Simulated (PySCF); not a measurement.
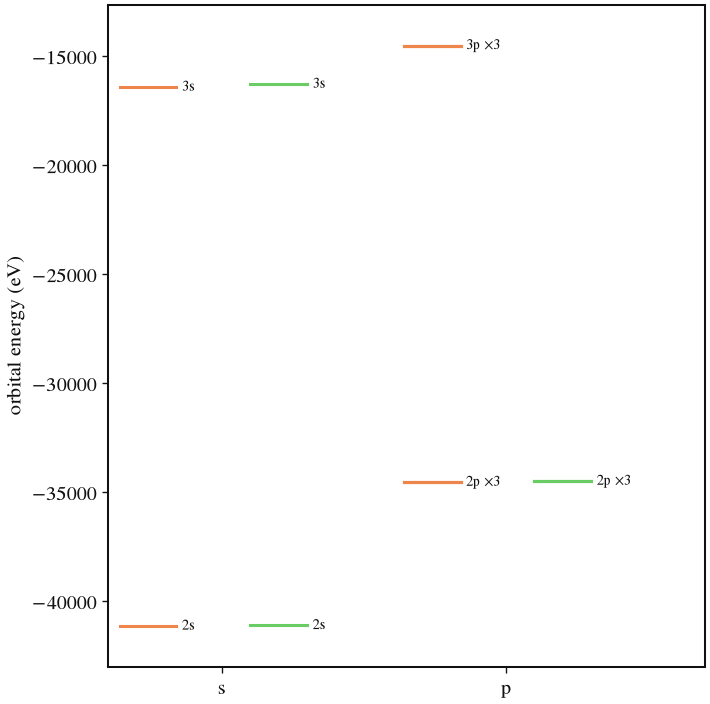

Orbital energies of the mean field, from the top down to −41.13 keV, by angular momentum, α spin at the left of each column and β at the right; ×n counts the orbitals under one label. The highest filled orbital is 3p α at −14.50 keV, the lowest empty one p β at −14.25 keV.

**Run report: Db⁹⁰⁺, atomic calculation**

- system: Db⁹⁰⁺, configuration 1s2 2s2 2p6 3s2 3p3, multiplicity 4.
- method: unrestricted HF, even-tempered 16s13p4d4f, spin-free X2C-1e, Gaussian nucleus (PySCF)

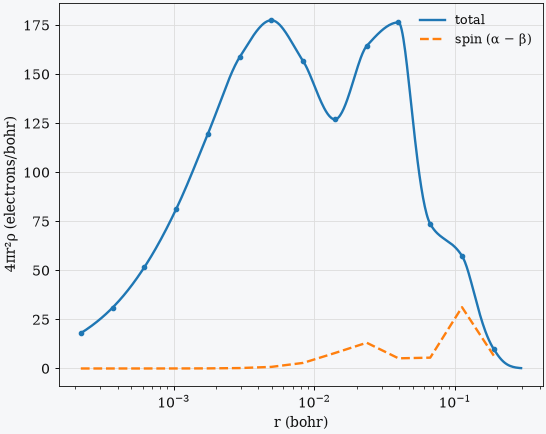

Spherically averaged radial density 4πr²ρ of the mean field and its spin part; markers are the stored points, which are sparse, and the line is a monotone interpolation between them. The largest stored value is 177 electrons/bohr at r = 0.0049 bohr. Root-mean-square radii of the shells: 1s 0.0122, 2p 0.0484, 2s 0.0494, 3s 0.121, 3p 0.127 bohr.

These pictures come from the run below.

The input:
```python
from pyscf import gto, scf, dft, mp, cc
mol = gto.M(atom="Db 0 0 0", charge=90, spin=3, symmetry="D2h",
            basis=gto.etbs([(0, 16, 37, 2.5), (1, 13, 48, 2.5), (2, 4, 180, 2.7), (3, 4, 270, 2.7)]),
            nucmod="G")
mf = scf.UHF(mol).sfx2c1e()
mf.irrep_nelec = {'Ag': (3, 3), 'B1u': (2, 1), 'B2u': (2, 1), 'B3u': (2, 1)}
mf.kernel()
```

The script is an equivalent of what the driver set up; the driver started from orbitals of its own, so the log can be shorter than this script's would be, and it computed the properties (radii, ⟨L²⟩, response) afterwards. It held the occupations shell by shell, which the script's counts by irreducible representation don't always enforce.

Log (extracts):
```
damping factor = 0
level_shift factor = 0
DIIS = <class 'pyscf.scf.diis.CDIIS'>
diis_start_cycle = 1
diis_space = 10
diis_damp = 0
SCF conv_tol = 1e-09
SCF conv_tol_grad = None
number electrons alpha = 9  beta = 6
cycle= 1 E= -27719.5326357528  delta_E= 7.28e-12  |g|= 1.55e-08  |ddm|= 8.48e-09
converged SCF energy = -27719.5326357528  <S^2> = 3.7500065  2S+1 = 4.0000032
```

Results in brief:

- outcome: converged
- total energy: −27719.5326 hartree
- ⟨S²⟩: 3.750
- SCF iterations: 1
- hardware: 1 CPU thread, shared host
- CPU time: 3.8 s (integrals apart)

Notes:

Radii and densities are those of the two-component orbitals, without the picture-change correction, so the innermost s shells come out slightly too small (about 1 % for 1s near Z = 40, more for heavier atoms).
